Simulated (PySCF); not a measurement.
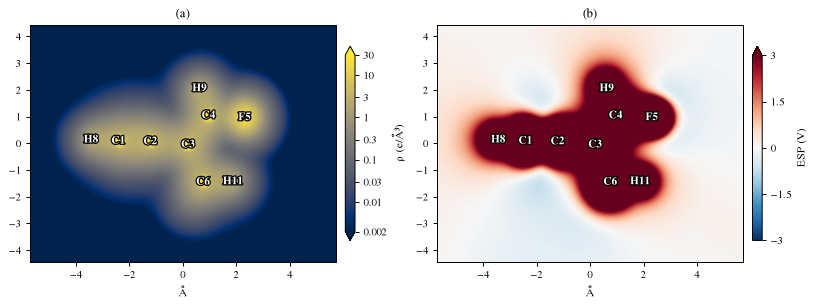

The picture shows: C5H4F2 (SMILES C#C/C(=C/F)CF). (a) electron density; (b) electrostatic potential on the plane of atoms C3, C4 and F5.

Geometry: GFN2-xTB.

Computed with PBE0/pcSseg-1, SCF density, gas phase, non-relativistic in PySCF 2.14.0.

The calculation's input:

```
{"job": {"kind": "nmr", "xc": "PBE0", "basis": "pcSseg-1"}, "charge": 0, "multiplicity": 1}
C      2.341288    -0.774248    -0.018415
C      1.255639    -0.265301    -0.071816
C     -0.060527     0.249478    -0.126398
C     -0.267957     1.563091    -0.194153
F     -1.498709     2.088951    -0.253134
C     -1.184966    -0.754054    -0.103215
F     -1.119617    -1.532200     1.026842
H      3.301262    -1.194289     0.029189
H      0.508259     2.313096    -0.222781
H     -1.111267    -1.438230    -0.957590
H     -2.157981    -0.253623    -0.094574
```

Launched as:

```sh
OMP_NUM_THREADS=1 python probes_run.py task.json out
```

Interpret the plot.

- Atoms in the plane: C, F and H.
- C–C (1.20 Å): ρ at the midpoint is about 2.7 e/Å³.
- C–F (1.34 Å): the density is about 2.3 e/Å³ at the midpoint.
- C–H (1.05 Å): the density is about 2.1 e/Å³ at the midpoint.
- C–C (1.33 Å): ρ at the midpoint is about 2.3 e/Å³.
- Outside the dense part of the molecule the potential is most negative (−0.7 V) near C1.

Cost: the PBE0/pcSseg-1 NMR shielding run behind this (11 atoms in its input) took 30 s of wall time on one thread of Arm Neoverse N1, with a peak memory of 0.63 GiB. The host was shared, so the time is rough.
